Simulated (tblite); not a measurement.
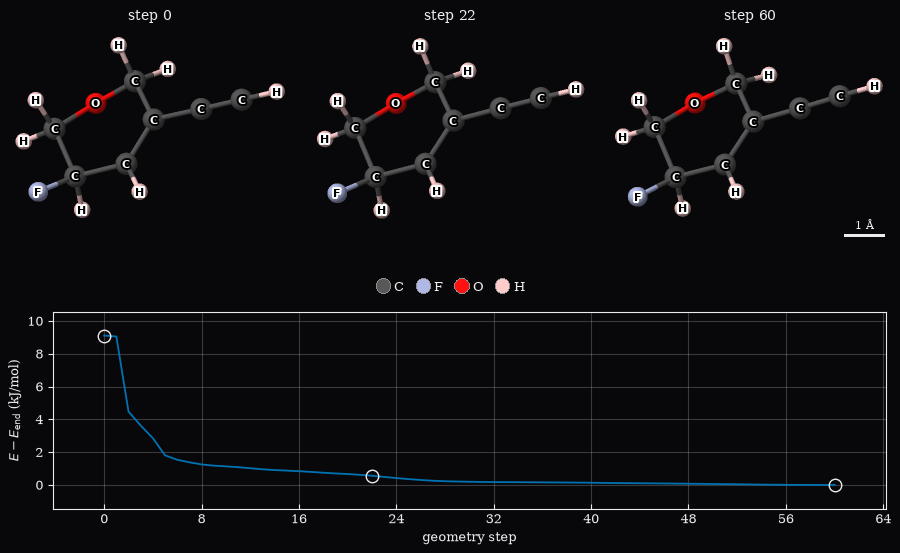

Frames of a relaxation of C7H7FO, marked on the history of the run. A ball-and-stick model, seen at a tilt.

Method: tblite, GFN2-xTB geometry optimisation, gas phase. 

> What happens along the run?

After 60 geometry steps the energy has fallen by 9.10 kJ/mol. The largest moves after the best rigid fit, 0.17 Å, are those of H atoms. By element the largest moves are H 0.17 Å, F 0.15 Å, C 0.10 Å, O 0.05 Å. Some distances before and after: C–O 1.432 → 1.405 Å, C–F 1.357 → 1.383 Å, C–C 1.214 → 1.201 Å, C–H 1.090 → 1.079 Å. Bond angles that change, for instance: H–C–H 106.0° → 109.2°, C–C–C 119.2° → 116.1°, C–C–H 111.0° → 108.2°. From step 0 to 22: an H atom moves most (0.09 Å), energy −8.54 kJ/mol. From step 22 to 60: an H atom moves most (0.12 Å), energy −0.56 kJ/mol.

```csv
step,"E − E(0), kJ/mol"
0,0.00
1,-0.05
2,-4.63
3,-5.48
4,-6.25
5,-7.30
6,-7.57
7,-7.72
8,-7.85
9,-7.93
10,-7.97
13,-8.15
15,-8.23
18,-8.36
21,-8.48
23,-8.62
26,-8.80
28,-8.88
31,-8.92
34,-8.94
36,-8.95
39,-8.96
42,-8.99
44,-9.00
47,-9.02
49,-9.04
52,-9.06
55,-9.09
57,-9.10
60,-9.10
```

Cost: the GFN2-xTB geometry optimisation behind this (16 atoms in its input) took 0.26 s of wall time on one thread of Intel Xeon 6975P-C, with a peak memory of 0.18 GiB. The host was shared, so the time is rough.
